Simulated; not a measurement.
The calculation's input:

```
crystal:
  periodic: [false, false, false]
  atoms:
    - { symbol: O, position_ang: [2.4383, -0.39424, -0.34169] }
    - { symbol: C, position_ang: [1.10187, -0.192, -0.16062] }
    - { symbol: C, position_ang: [0.23425, -1.20404, -0.55592] }
    - { symbol: C, position_ang: [-1.14053, -1.03892, -0.38891] }
    - { symbol: C, position_ang: [-1.63763, 0.13782, 0.17254] }
    - { symbol: C, position_ang: [-0.75988, 1.14916, 0.56684] }
    - { symbol: C, position_ang: [0.61651, 0.98589, 0.40055] }
    - { symbol: H, position_ang: [0.62757, -2.11753, -0.99226] }
    - { symbol: H, position_ang: [-1.82249, -1.82708, -0.69634] }
    - { symbol: H, position_ang: [-2.70914, 0.26642, 0.30266] }
    - { symbol: H, position_ang: [-1.14996, 2.0647, 1.00388] }
    - { symbol: H, position_ang: [1.28713, 1.78021, 0.71151] }
total_charge: -1
basis:
  gaussian: { orbitals: def2-TZVPD }
hamiltonian:
  xc: pbe0
relax:
  f_tol: 0.004
  max_steps: 80
output:
  orbitals: {}
```

Run with:

```sh
dft run input.yaml --threads 4 --pin off --max-ram 10240MiB --backend cpu --events-out ev --progress --plain --runs-dir out
```

The fields are those of the relaxed geometry.

Computed with DFT PBE0, Gaussian basis def2-TZVPD.

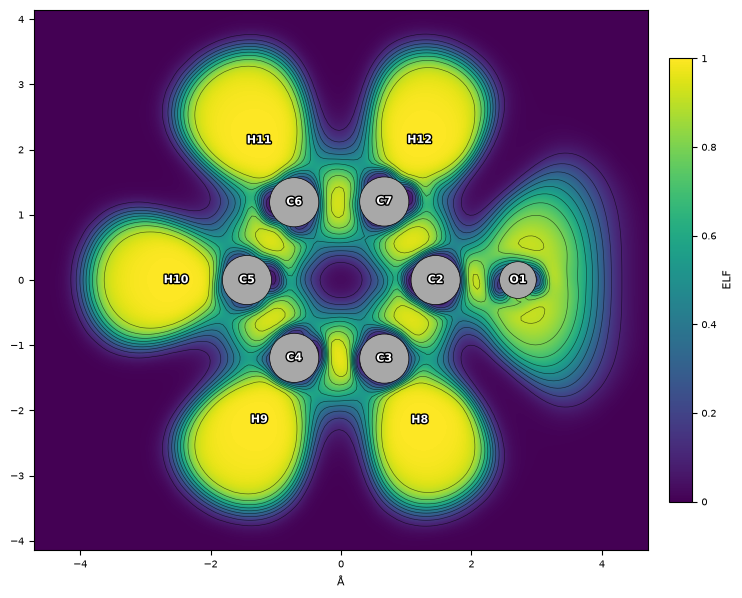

C₆H₅O (pho) (charge −1). ELF on the molecular plane. Grey discs cover the atomic cores.

**What do the fields say about this system?**

Atoms in the plane: O, C and H. C–O (1.26 Å): the ELF peaks at about 0.90 between the atoms; a polar covalent bond. C–C (1.38 Å): the ELF peaks at about 0.95 between the atoms (a covalent bond). C–H (1.09 Å): the ELF climbs to about 1 towards the hydrogen, as it does in any bond to H: a covalent bond by its length. C–C (1.44 Å): the ELF peaks at about 0.95 between the atoms: localised, covalent bonding. The ELF also peaks beside O1, away from the bonds: lone-pair regions.

Timing: the PBE0 relaxation behind this (12 atoms in its input) took 69 s of wall time on 4 threads of Arm Neoverse V1, with a peak memory of 1.1 GiB. The host was shared with other jobs. The program was a development build.
